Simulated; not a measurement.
# Band structure of 2H-NbTe₂ monolayer by spin

2H-NbTe₂ monolayer; a = 3.625 Å in the plane. Computed with PBE (a plane-wave cutoff of 420 eV and 12 × 12 × 1 k-points). The cell of 3 atoms carries a moment of 0.70 μB. Zero is the Fermi level, the same for both spins.

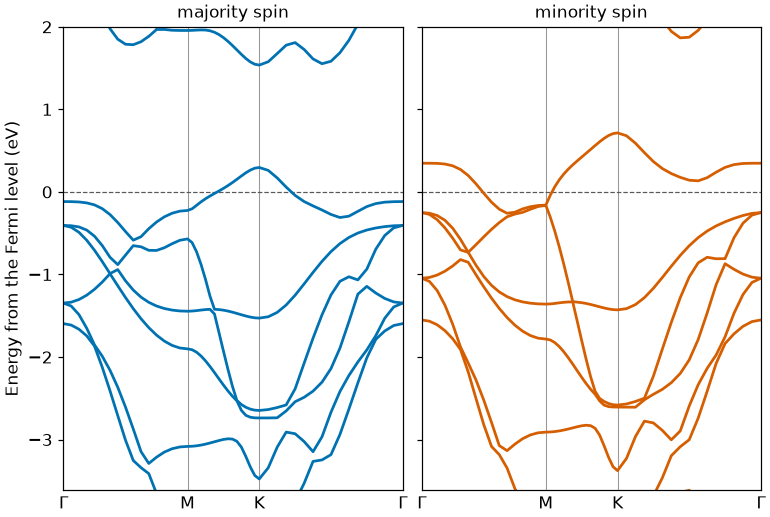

One majority band crosses the Fermi level. One minority band crosses the Fermi level. The bands are those of this one magnetic state; whether another order of the moments lies lower isn't tested here. Spin–orbit coupling is left out.

The run (SCF, bands and DOS, PBE-D3(BJ), spin-polarised, NbTe2, 3 atoms, k-mesh 12×12×1, cutoff 420 eV) took 41 s on 2 threads of Arm Neoverse V1, shared host.
